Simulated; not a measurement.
## Electronic structure of Cl₂GeH₂O₂ (SMILES [OH][Ge]([OH])([Cl])[Cl]) in real space

Input file:

```
crystal:
  periodic: [false, false, false]
  atoms:
    - {symbol: O, position_ang: [-0.910255, 0.272510, 1.132918]}
    - {symbol: Ge, position_ang: [-0.014249, -0.055823, -0.336130]}
    - {symbol: O, position_ang: [1.267134, -1.165640, 0.071004]}
    - {symbol: Cl, position_ang: [-1.192298, -0.987442, -1.826264]}
    - {symbol: Cl, position_ang: [0.724354, 1.785792, -1.119753]}
    - {symbol: H, position_ang: [-1.437481, 1.074931, 1.084794]}
    - {symbol: H, position_ang: [1.623995, -0.992329, 0.947730]}
basis:
  gaussian: {orbitals: def2-TZVPP}
hamiltonian: {xc: pbe0, dispersion: d4}
output: {orbitals: {seedname: orbitals}}
```

Run with:

```sh
dft run in.yaml --threads 4 --pin off --events-out ev --progress --plain --max-ram 10444MiB
```

Geometry: PBE0-D4/def2-TZVP.

Theory: RKS PBE0-D4/def2-TZVPP.

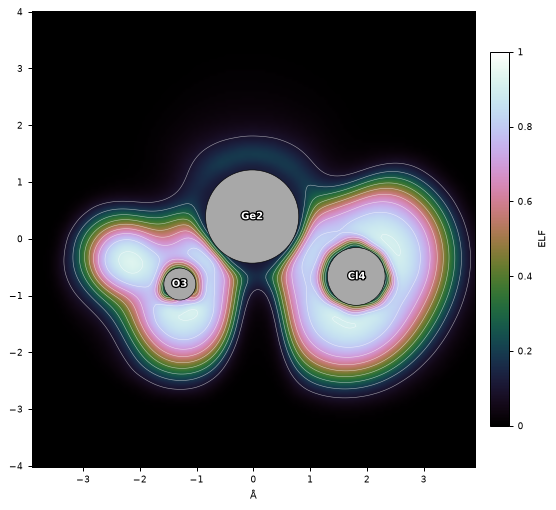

Figure 1. Electron localisation function on the plane of atoms O3, Ge2 and Cl4. Grey discs cover the atomic cores.

What does the map show?

Atoms in the plane: Ge, O and Cl. Ge–O (1.74 Å): the ELF peaks at about 0.85 in the valence shell of O, 0.6 Å from its nucleus, and is about 0.35 at the midpoint. Ge–Cl (2.12 Å): the ELF peaks at about 0.85 in the valence shell of Cl, 0.9 Å from its nucleus, and is about 0.70 at the midpoint. The ELF also peaks beside Cl4 and O3, away from the bonds: lone-pair regions.

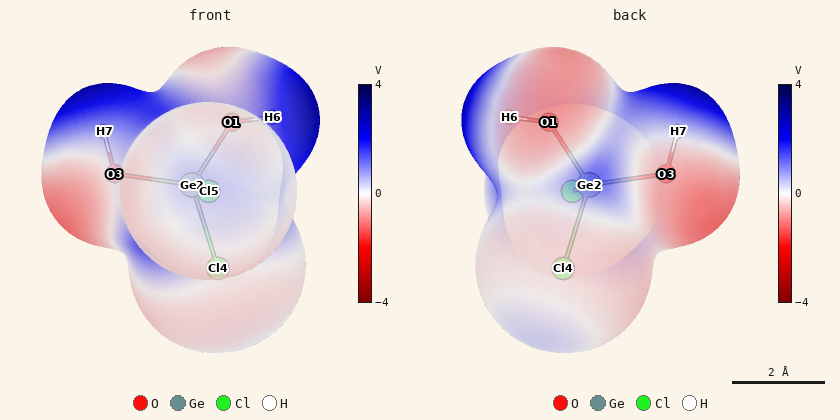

Figure 2. The molecular electrostatic potential painted on the density surface at 0.002 e/bohr³, seen from the front and from behind; the colour scale runs from red (negative) to blue (positive).

Which sites attract a positive test charge, and which a negative one?

A positive charge is drawn to the negative regions and a negative charge to the positive ones. The most negative region (about −1.1 V) lies over O3, the most positive (about +2.9 V) over H6 and H7. Cl4 shows a σ-hole: about +0.3 V at the tip opposite its bond, against about −0.3 V on its flanks. Cl5 shows a σ-hole: about +0.3 V at the tip opposite its bond, against about −0.1 V on its flanks. O3 is a likely acceptor of a hydrogen bond.

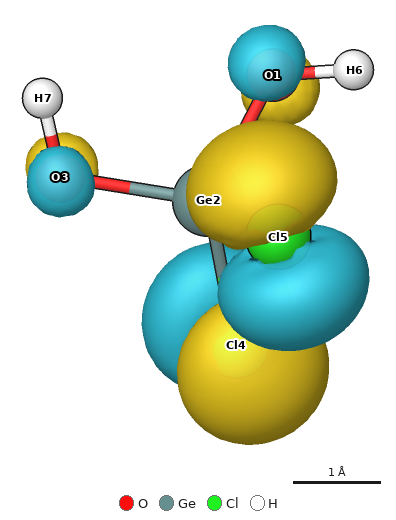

Figure 3. The HOMO at ±0.15 Å⁻³ᐟ² (yellow and cyan are the two phases), seen at a tilt.

Describe this orbital and give its energy.

It lies mainly on Cl5 (about 40 %), Cl4 (about 40 %) and O1 (about 5 %); largely a combination of lone pairs on Cl5, Cl4 and O1. Its energy is −9.35 eV.

Time and hardware: a run of the PBE0-D4/def2-TZVPP single point behind this (7 atoms in its input) took 4 s (wall time) on 4 threads of Arm Neoverse V1. The host was shared, so the time is rough. The program was a development build.
